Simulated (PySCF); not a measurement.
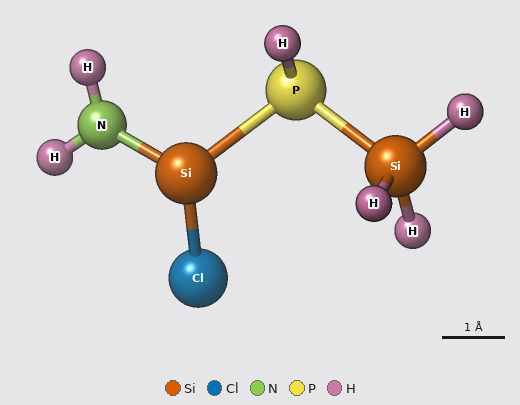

**Figure 1.** The input geometry (ball-and-stick view, seen at a tilt). Bond lengths as drawn: Cl–Si 2.03 Å, H–N 0.99 to 1.00 Å, H–P 1.38 Å, H–Si 1.46 to 1.49 Å, N–Si 1.77 Å and P–Si 2.20 to 2.28 Å.

**Geometry relaxation of Si₂PNH₆Cl**

- system: Si₂PNH₆Cl, multiplicity 2
- method: PBE0-D3(BJ)/def2-SVP geometry optimisation, gas phase (PySCF 2.14.0)

## Input
```
{"job": {"xc": "PBE0", "basis": "def2-SVP", "d3": "d3bj", "grid": 2, "kind": "geom", "shake": 0.01}, "charge": 0, "multiplicity": 2}
Si    -1.163311    -0.018056     0.475964
Cl    -1.304984    -2.015448     0.808313
N     -2.642551     0.317327    -0.437803
P      0.560045     0.419723    -0.945530
Si     2.269805    -0.283197     0.255617
H     -3.493776    -0.138564    -0.212763
H     -2.768499     1.217347    -0.852925
H      0.648319     1.756646    -0.597816
H      3.460093     0.277999    -0.366145
H      2.200339     0.175935     1.666490
H      2.267208    -1.738211     0.216898
```

The first line tells a small driver script what to run in PySCF; the rest is the geometry in Å.

Launched with:
```bash
OMP_NUM_THREADS=1 python <driver script> task.json out
```

## What the program printed
```
step   0  E = -1437.88725961  max force = 0.038913
step   1  E = -1437.89347330  max force = 0.008948
step   2  E = -1437.89399439  max force = 0.004351
step   3  E = -1437.89423731  max force = 0.001339
step   4  E = -1437.89435539  max force = 0.003099
step   5  E = -1437.89452287  max force = 0.006139
step   6  E = -1437.89466120  max force = 0.002835
step   7  E = -1437.89473389  max force = 0.000912
step   8  E = -1437.89476575  max force = 0.000721
step   9  E = -1437.89478086  max force = 0.000970
step  10  E = -1437.89481508  max force = 0.001363
step  11  E = -1437.89488811  max force = 0.002108
step  12  E = -1437.89500336  max force = 0.002448
step  13  E = -1437.89499827  max force = 0.001739
step  14  E = -1437.89531002  max force = 0.002292
step  15  E = -1437.89536476  max force = 0.000535
step  16  E = -1437.89542527  max force = 0.000545
step  17  E = -1437.89552206  max force = 0.001664
step  18  E = -1437.89566469  max force = 0.002797
step  19  E = -1437.89575890  max force = 0.003433
step  20  E = -1437.89596318  max force = 0.002006
step  21  E = -1437.89605440  max force = 0.000456
step  22  E = -1437.89605909  max force = 0.000219
optimisation converged
```

## Trajectory as extended XYZ (Å, eV, eV/Å), 20 of the 23 frames kept, from step=0 to step=22
```
11
Properties=species:S:1:pos:R:3:forces:R:3 step=0 energy=-39126.90527
Si   -1.1633   -0.0181    0.4760   -0.9698   1.1305  -0.7591
Cl   -1.3050   -2.0154    0.8083    0.1077  -1.1294   0.2665
N    -2.6425    0.3173   -0.4378    2.0010  -0.1678   0.5162
P     0.5601    0.4197   -0.9455   -0.6990  -0.8198  -0.8786
Si    2.2698   -0.2832    0.2556   -0.2083   0.3040   0.6818
H    -3.4938   -0.1386   -0.2128   -0.9794  -0.4776   0.2908
H    -2.7685    1.2173   -0.8529   -0.2057   0.6580  -0.2884
H     0.6483    1.7567   -0.5978    0.1536   1.0053   0.3063
H     3.4601    0.2780   -0.3661    0.6628   0.1883  -0.3011
H     2.2003    0.1759    1.6665    0.0632   0.0027   0.2205
H     2.2672   -1.7382    0.2169    0.0738  -0.6942  -0.0550
11
Properties=species:S:1:pos:R:3:forces:R:3 step=1 energy=-39127.07436
Si   -1.5460   -0.1762    0.2475    0.2610  -0.3934   0.2291
Cl   -1.5952   -2.2615    0.6367   -0.0213   0.4601  -0.1151
N    -3.0402    0.2040   -0.5053   -0.2928  -0.0303  -0.1308
P     0.1681    0.1733   -1.2254   -0.1108   0.2594   0.0028
Si    1.8437   -0.5478    0.1040    0.1776  -0.1169   0.0281
H    -3.8979   -0.2784   -0.2518    0.0663   0.0335  -0.0034
H    -3.2182    1.1183   -0.9103    0.0325  -0.0586   0.0336
H     0.3226    1.5619   -0.8628    0.0044  -0.2199  -0.0579
H     3.1127   -0.0290   -0.4931   -0.0223   0.0340   0.0263
H     1.7648   -0.1123    1.5322   -0.0543   0.0113  -0.0217
H     1.8722   -2.0381    0.0386   -0.0404   0.0208   0.0090
11
Properties=species:S:1:pos:R:3:forces:R:3 step=2 energy=-39127.08854
Si   -1.5302   -0.1539    0.2522    0.0535  -0.1902   0.0627
Cl   -1.5695   -2.2239    0.6400   -0.0020   0.2237  -0.0335
N    -3.0390    0.1922   -0.5046   -0.0459  -0.0553  -0.0433
P     0.1708    0.1939   -1.2331   -0.0796   0.0677  -0.0282
Si    1.8381   -0.5558    0.0989    0.0807  -0.0604   0.0080
H    -3.8848   -0.2991   -0.2348    0.0040   0.0089   0.0104
H    -3.2321    1.0975   -0.9187    0.0036   0.0075   0.0141
H     0.3404    1.5690   -0.8657    0.0324  -0.0314  -0.0093
H     3.1155   -0.0317   -0.4728   -0.0084   0.0176   0.0180
H     1.7300   -0.1292    1.5269   -0.0265   0.0037   0.0004
H     1.8473   -2.0447    0.0217   -0.0116   0.0083   0.0009
11
Properties=species:S:1:pos:R:3:forces:R:3 step=3 energy=-39127.09515
Si   -1.5149   -0.1209    0.2489   -0.0403   0.0683  -0.0396
Cl   -1.5242   -2.1677    0.6709    0.0104  -0.0460   0.0376
N    -3.0380    0.1722   -0.5101    0.0689  -0.0540  -0.0017
P     0.1756    0.2266   -1.2473   -0.0242  -0.0404  -0.0336
Si    1.8259   -0.5683    0.0901   -0.0219  -0.0039  -0.0010
H    -3.8662   -0.3295   -0.2086   -0.0336   0.0102   0.0035
H    -3.2565    1.0667   -0.9340   -0.0154   0.0216   0.0113
H     0.3730    1.5901   -0.8676    0.0361   0.0489   0.0203
H     3.1165   -0.0339   -0.4383    0.0031   0.0052   0.0053
H     1.6779   -0.1668    1.5220    0.0006  -0.0085   0.0061
H     1.8175   -2.0543   -0.0159    0.0164  -0.0015  -0.0082
11
Properties=species:S:1:pos:R:3:forces:R:3 step=5 energy=-39127.10292
Si   -1.4984    0.0159    0.2361   -0.0474   0.3157  -0.1102
Cl   -1.3728   -1.9474    0.9043   -0.0053  -0.2990   0.1037
N    -3.0366    0.0960   -0.5492    0.0383  -0.0150   0.0120
P     0.1881    0.3360   -1.2756    0.0453  -0.0445   0.0399
Si    1.7754   -0.6151    0.0510   -0.0903   0.0571   0.0039
H    -3.8254   -0.4090   -0.1579   -0.0184   0.0034  -0.0066
H    -3.3277    0.9416   -1.0288    0.0019   0.0002  -0.0047
H     0.4799    1.6637   -0.8292    0.0051   0.0023   0.0069
H     3.0896   -0.0154   -0.3262    0.0110  -0.0011  -0.0222
H     1.5289   -0.3731    1.5055    0.0336  -0.0101  -0.0072
H     1.7856   -2.0789   -0.2198    0.0262  -0.0088  -0.0156
11
Properties=species:S:1:pos:R:3:forces:R:3 step=6 energy=-39127.10668
Si   -1.5107   -0.0057    0.2455   -0.0410   0.1458  -0.0397
Cl   -1.4161   -1.9890    0.8875    0.0111  -0.1369   0.0449
N    -3.0423    0.1087   -0.5462   -0.0032   0.0068  -0.0149
P     0.1822    0.3142   -1.2597    0.0269  -0.0113   0.0307
Si    1.7911   -0.6065    0.0569   -0.0557   0.0175  -0.0059
H    -3.8498   -0.3902   -0.1859    0.0267  -0.0100   0.0181
H    -3.3114    0.9623   -1.0243    0.0111   0.0077  -0.0127
H     0.4607    1.6490   -0.8233    0.0003  -0.0119  -0.0009
H     3.0946   -0.0077   -0.3589    0.0006   0.0024  -0.0113
H     1.5792   -0.3465    1.5133    0.0102  -0.0076  -0.0005
H     1.8091   -2.0743   -0.1948    0.0131  -0.0026  -0.0078
11
Properties=species:S:1:pos:R:3:forces:R:3 step=7 energy=-39127.10866
Si   -1.5191    0.0122    0.2501    0.0065   0.0469  -0.0086
Cl   -1.4180   -1.9666    0.9266    0.0076  -0.0356   0.0086
N    -3.0426    0.1014   -0.5587   -0.0160  -0.0016  -0.0041
P     0.1804    0.3245   -1.2494    0.0093   0.0089   0.0295
Si    1.7884   -0.6113    0.0532   -0.0174   0.0005  -0.0082
H    -3.8459   -0.3953   -0.1862    0.0054   0.0030   0.0021
H    -3.3154    0.9462   -1.0508    0.0070  -0.0067  -0.0075
H     0.4694    1.6545   -0.8048   -0.0022  -0.0151  -0.0056
H     3.0874    0.0003   -0.3600   -0.0021   0.0015  -0.0051
H     1.5847   -0.3770    1.5147    0.0012  -0.0028   0.0000
H     1.8173   -2.0746   -0.2246    0.0009   0.0009  -0.0010
11
Properties=species:S:1:pos:R:3:forces:R:3 step=8 energy=-39127.10953
Si   -1.5250    0.0429    0.2575   -0.0017  -0.0371   0.0098
Cl   -1.4024   -1.9224    0.9837    0.0022   0.0243  -0.0097
N    -3.0411    0.0850   -0.5693   -0.0188   0.0106  -0.0025
P     0.1788    0.3484   -1.2374   -0.0058   0.0198   0.0150
Si    1.7806   -0.6199    0.0455    0.0126  -0.0051  -0.0022
H    -3.8440   -0.4073   -0.1897    0.0137  -0.0009   0.0088
H    -3.3184    0.9127   -1.0874    0.0091  -0.0058  -0.0143
H     0.4860    1.6693   -0.7796   -0.0014  -0.0081  -0.0035
H     3.0779    0.0044   -0.3548   -0.0017  -0.0012  -0.0023
H     1.5795   -0.4235    1.5126   -0.0002   0.0027  -0.0023
H     1.8146   -2.0753   -0.2708   -0.0080   0.0007   0.0032
11
Properties=species:S:1:pos:R:3:forces:R:3 step=9 energy=-39127.10994
Si   -1.5296    0.0545    0.2625    0.0059  -0.0499   0.0080
Cl   -1.3969   -1.9058    1.0040   -0.0012   0.0367  -0.0110
N    -3.0399    0.0769   -0.5760    0.0001   0.0033   0.0101
P     0.1772    0.3630   -1.2271   -0.0088   0.0177  -0.0001
Si    1.7780   -0.6223    0.0425    0.0165  -0.0066  -0.0028
H    -3.8400   -0.4132   -0.1884   -0.0074   0.0062  -0.0020
H    -3.3182    0.8940   -1.1100    0.0033  -0.0103  -0.0090
H     0.4914    1.6793   -0.7630   -0.0002   0.0006   0.0034
H     3.0754    0.0011   -0.3589   -0.0007  -0.0029  -0.0006
H     1.5843   -0.4385    1.5120    0.0002   0.0051  -0.0003
H     1.8049   -2.0748   -0.2875   -0.0078   0.0001   0.0043
11
Properties=species:S:1:pos:R:3:forces:R:3 step=10 energy=-39127.11087
Si   -1.5420    0.0838    0.2788    0.0018  -0.0701   0.0060
Cl   -1.3797   -1.8595    1.0629   -0.0070   0.0453  -0.0057
N    -3.0351    0.0515   -0.5902    0.0291   0.0020   0.0231
P     0.1718    0.4074   -1.1962   -0.0096   0.0163  -0.0362
Si    1.7709   -0.6275    0.0326    0.0144  -0.0076  -0.0016
H    -3.8371   -0.4279   -0.1937   -0.0269   0.0111  -0.0103
H    -3.3082    0.8356   -1.1741   -0.0026  -0.0115  -0.0040
H     0.5043    1.7099   -0.7103    0.0002   0.0134   0.0200
H     3.0699   -0.0116   -0.3752    0.0025  -0.0062   0.0007
H     1.6006   -0.4756    1.5080    0.0029   0.0099   0.0023
H     1.7713   -2.0717   -0.3325   -0.0047  -0.0025   0.0057
11
Properties=species:S:1:pos:R:3:forces:R:3 step=12 energy=-39127.11599
Si   -1.6043    0.1763    0.3566    0.0014  -0.0886  -0.0200
Cl   -1.3482   -1.6801    1.3145   -0.0077   0.0319   0.0252
N    -2.9917   -0.0558   -0.6446    0.0773   0.0049   0.0625
P     0.1411    0.5984   -1.0443   -0.0101   0.0244  -0.1259
Si    1.7373   -0.6349   -0.0205   -0.0130  -0.0093  -0.0040
H    -3.8346   -0.4677   -0.2594   -0.0604   0.0077  -0.0420
H    -3.1749    0.5551   -1.4336   -0.0137   0.0040   0.0114
H     0.5316    1.8280   -0.4364   -0.0015   0.0336   0.0681
H     3.0385   -0.0712   -0.4924    0.0121  -0.0173   0.0046
H     1.6953   -0.5957    1.4696    0.0064   0.0187   0.0123
H     1.5965   -2.0383   -0.4994    0.0092  -0.0100   0.0078
11
Properties=species:S:1:pos:R:3:forces:R:3 step=13 energy=-39127.11585
Si   -1.6869    0.2422    0.4485   -0.0045  -0.0058  -0.0894
Cl   -1.3885   -1.4673    1.6352    0.0568  -0.0104   0.0537
N    -2.8876   -0.1832   -0.7099    0.0094   0.0168   0.0510
P     0.0927    0.8223   -0.8404    0.0110   0.0114  -0.0662
Si    1.6747   -0.6165   -0.1062   -0.0411   0.0130   0.0017
H    -3.8114   -0.5031   -0.4426   -0.0139  -0.0461  -0.0358
H    -2.8458    0.1756   -1.6573   -0.0309   0.0524   0.0116
H     0.5250    1.9206   -0.0402   -0.0062   0.0078   0.0475
H     2.9600   -0.1257   -0.6902    0.0160  -0.0315   0.0078
H     1.8067   -0.6914    1.3766   -0.0071   0.0061   0.0204
H     1.3477   -1.9592   -0.6633    0.0105  -0.0138  -0.0024
11
Properties=species:S:1:pos:R:3:forces:R:3 step=14 energy=-39127.12434
Si   -1.6335    0.1842    0.3995   -0.0268   0.1178  -0.0193
Cl   -1.3245   -1.5978    1.4618    0.0066  -0.0871   0.0450
N    -2.9460   -0.1161   -0.6747    0.0090  -0.0367  -0.0123
P     0.1166    0.7319   -0.9498    0.0360   0.0102  -0.0492
Si    1.7043   -0.6217   -0.0665   -0.0413  -0.0032   0.0195
H    -3.8371   -0.4875   -0.3644    0.0080  -0.0086   0.0133
H    -3.0153    0.3847   -1.5539    0.0033   0.0198  -0.0014
H     0.5131    1.8861   -0.2070   -0.0107  -0.0188   0.0238
H     3.0117   -0.1429   -0.6096    0.0007  -0.0051  -0.0067
H     1.7593   -0.6005    1.4244    0.0039   0.0076  -0.0057
H     1.4379   -2.0062   -0.5495    0.0111   0.0041  -0.0071
11
Properties=species:S:1:pos:R:3:forces:R:3 step=15 energy=-39127.12583
Si   -1.6368    0.2097    0.4017   -0.0048   0.0236  -0.0132
Cl   -1.3231   -1.5577    1.4964   -0.0050  -0.0230   0.0236
N    -2.9348   -0.1308   -0.6785    0.0013  -0.0161  -0.0126
P     0.1182    0.7474   -0.9471    0.0127   0.0204  -0.0275
Si    1.6926   -0.6256   -0.0731   -0.0107  -0.0073   0.0052
H    -3.8227   -0.5084   -0.3661    0.0100  -0.0090   0.0055
H    -3.0073    0.3606   -1.5630   -0.0027   0.0163   0.0068
H     0.5267    1.8893   -0.1925   -0.0058  -0.0070   0.0186
H     3.0039   -0.1401   -0.6011    0.0013  -0.0052  -0.0059
H     1.7399   -0.6295    1.4176    0.0030   0.0087  -0.0007
H     1.4301   -2.0006   -0.5841    0.0007  -0.0014   0.0003
11
Properties=species:S:1:pos:R:3:forces:R:3 step=16 energy=-39127.12747
Si   -1.6449    0.2363    0.4098    0.0173  -0.0272  -0.0081
Cl   -1.3218   -1.5012    1.5563   -0.0133   0.0280  -0.0073
N    -2.9095   -0.1586   -0.6906   -0.0079  -0.0100  -0.0152
P     0.1168    0.7917   -0.9259   -0.0033   0.0169   0.0203
Si    1.6721   -0.6254   -0.0895    0.0158  -0.0075  -0.0104
H    -3.7964   -0.5483   -0.3900    0.0110  -0.0113   0.0004
H    -2.9715    0.3148   -1.5859   -0.0117   0.0128   0.0132
H     0.5371    1.9007   -0.1297    0.0002  -0.0009   0.0021
H     2.9883   -0.1561   -0.6209   -0.0007  -0.0026  -0.0044
H     1.7323   -0.6527    1.4000    0.0018   0.0046   0.0025
H     1.3844   -1.9867   -0.6234   -0.0093  -0.0029   0.0067
11
Properties=species:S:1:pos:R:3:forces:R:3 step=17 energy=-39127.13011
Si   -1.6615    0.2803    0.4214    0.0413  -0.0707  -0.0001
Cl   -1.3310   -1.3995    1.6567   -0.0176   0.0856  -0.0544
N    -2.8587   -0.2114   -0.7147    0.0025  -0.0063  -0.0088
P     0.1161    0.8756   -0.8792   -0.0214  -0.0076   0.0847
Si    1.6360   -0.6220   -0.1196    0.0370  -0.0007  -0.0325
H    -3.7369   -0.6352   -0.4359    0.0076  -0.0141  -0.0084
H    -2.9085    0.2404   -1.6220   -0.0290   0.0088   0.0166
H     0.5558    1.9202   -0.0094    0.0041   0.0117  -0.0187
H     2.9580   -0.1912   -0.6700   -0.0038   0.0010  -0.0002
H     1.7288   -0.6857    1.3665   -0.0005  -0.0040   0.0069
H     1.2886   -1.9573   -0.6834   -0.0202  -0.0037   0.0149
11
Properties=species:S:1:pos:R:3:forces:R:3 step=19 energy=-39127.13655
Si   -1.7181    0.4313    0.4220    0.0509  -0.1129   0.0573
Cl   -1.4451   -1.0232    1.9308    0.0336   0.1443  -0.1465
N    -2.6238   -0.3986   -0.7881    0.0126   0.0533  -0.0037
P     0.1330    1.1446   -0.7029   -0.0208  -0.0923   0.1766
Si    1.5019   -0.5994   -0.2176    0.0339   0.0339  -0.0698
H    -3.4017   -1.0015   -0.5426   -0.0118  -0.0144  -0.0259
H    -2.7299    0.0263   -1.7040   -0.0452  -0.0320  -0.0013
H     0.6129    1.9603    0.3671   -0.0052   0.0496  -0.0462
H     2.8254   -0.3082   -0.8516   -0.0049  -0.0013   0.0146
H     1.7014   -0.7935    1.2459   -0.0097  -0.0290   0.0172
H     0.9306   -1.8239   -0.8488   -0.0335   0.0008   0.0278
11
Properties=species:S:1:pos:R:3:forces:R:3 step=20 energy=-39127.14211
Si   -1.6923    0.4097    0.4103    0.0126  -0.0437   0.0028
Cl   -1.3758   -1.1021    1.8428    0.0018   0.0684  -0.0470
N    -2.6675   -0.3615   -0.7860    0.0091   0.0277   0.0130
P     0.1436    1.1117   -0.7393   -0.0036  -0.0591   0.1031
Si    1.5216   -0.6067   -0.1926    0.0262   0.0259  -0.0224
H    -3.4239   -0.9827   -0.5195   -0.0168  -0.0094  -0.0207
H    -2.8415    0.1081   -1.6689   -0.0181  -0.0194  -0.0049
H     0.6126    1.9795    0.2938    0.0039   0.0178  -0.0284
H     2.8461   -0.3362   -0.8322   -0.0020   0.0024   0.0026
H     1.7157   -0.7523    1.2784    0.0057  -0.0148  -0.0075
H     0.9481   -1.8533   -0.7765   -0.0188   0.0042   0.0092
11
Properties=species:S:1:pos:R:3:forces:R:3 step=21 energy=-39127.14459
Si   -1.7073    0.4243    0.4115   -0.0219  -0.0102  -0.0235
Cl   -1.3967   -1.0539    1.8719    0.0080   0.0104  -0.0010
N    -2.6337   -0.3832   -0.8010    0.0094   0.0151   0.0148
P     0.1443    1.1443   -0.6893    0.0119  -0.0225   0.0184
Si    1.5078   -0.6015   -0.2018   -0.0026   0.0189   0.0041
H    -3.3748   -1.0288   -0.5490   -0.0023  -0.0033  -0.0023
H    -2.8047    0.0704   -1.6927   -0.0013  -0.0020  -0.0022
H     0.6105    1.9956    0.3575   -0.0006   0.0007  -0.0056
H     2.8162   -0.3550   -0.8818    0.0009  -0.0027   0.0022
H     1.7454   -0.7717    1.2604    0.0038  -0.0064  -0.0026
H     0.8797   -1.8264   -0.7756   -0.0052   0.0021  -0.0023
11
Properties=species:S:1:pos:R:3:forces:R:3 step=22 energy=-39127.14472
Si   -1.7146    0.4397    0.4057   -0.0104  -0.0085  -0.0066
Cl   -1.4105   -1.0126    1.8919    0.0071   0.0013   0.0051
N    -2.6127   -0.3973   -0.8076   -0.0042   0.0110   0.0024
P     0.1485    1.1610   -0.6716    0.0113  -0.0079  -0.0052
Si    1.4974   -0.6008   -0.2061   -0.0068   0.0075   0.0041
H    -3.3427   -1.0554   -0.5547    0.0023  -0.0004   0.0005
H    -2.7890    0.0456   -1.7036    0.0028   0.0001  -0.0041
H     0.6139    2.0001    0.3848   -0.0031   0.0008   0.0019
H     2.8047   -0.3635   -0.8915    0.0011  -0.0025   0.0021
H     1.7421   -0.7915    1.2522    0.0009  -0.0019   0.0008
H     0.8494   -1.8110   -0.7893   -0.0011   0.0005  -0.0012
```

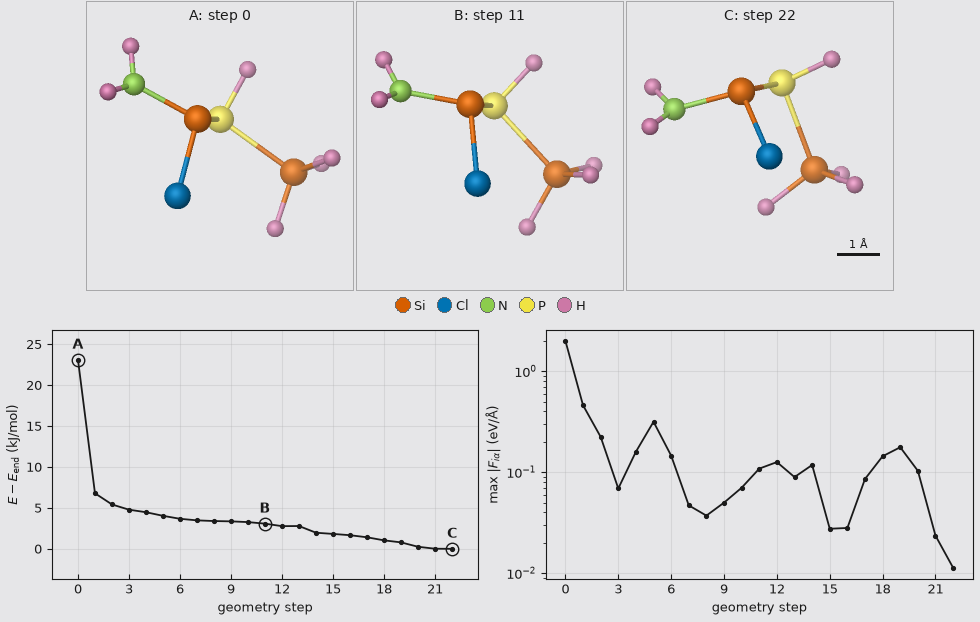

**Figure 2.** Frames of the relaxation (ball-and-stick view, seen at a tilt) above the curves, on which the letters mark them (steps are counted from 0).

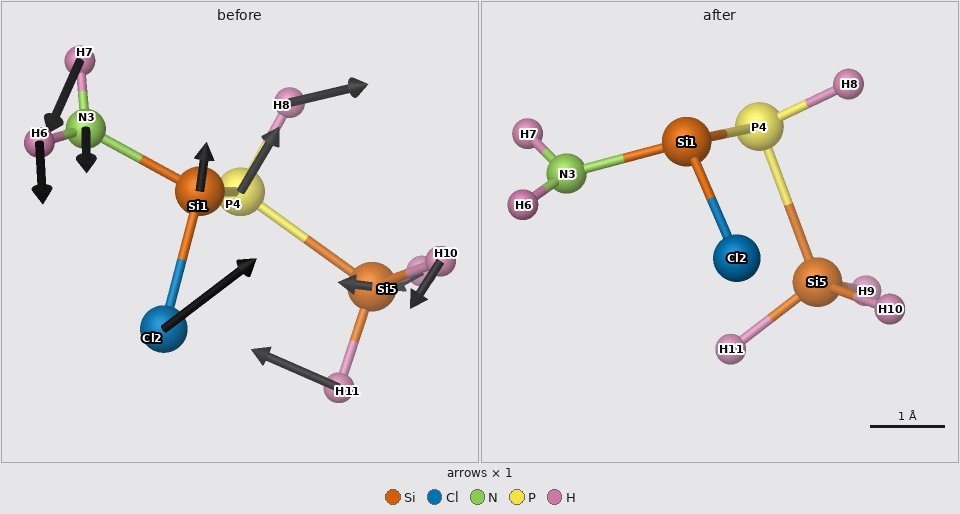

**Figure 3.** Before (left) and after (right) the relaxation, at one scale (ball-and-stick view, seen at a tilt). The black arrows give the displacements, at true length. The energy falls by 23.1 kJ/mol in 22 geometry steps. Largest force component: 2 eV/Å at the start, 0.011 eV/Å at the end. The atom that moves furthest after the best rigid fit is Cl2 (1.72 Å). Largest moves by element: Cl 1.72 Å, H 1.31 Å, P 1.06 Å, N 0.73 Å, Si 0.68 Å. Among the contacts that change: Si1–Cl2 2.030 → 2.100 Å, P4–Si5 2.205 → 2.267 Å, Si1–N3 1.771 → 1.726 Å, P4–H8 1.384 → 1.427 Å. Among the angles that change: Cl2–Si1–P4 110.1° → 115.9°, H9–Si5–H11 112.1° → 109.2°, Si1–P4–Si5 100.7° → 98.3°. (Atoms are counted from 1 in the order of the input.)

## Key numbers

- outcome: converged
- total energy: −1437.896059 hartree
- ⟨S²⟩: 0.753
- dipole moment: 1.81 D
- point group: C1
- hardware: 1 CPU thread, shared host
- wall time: 2.9 min
- peak memory: 0.6 GiB

Hardware used: one thread of Intel Xeon 6975P-C. The machine was shared with other jobs.
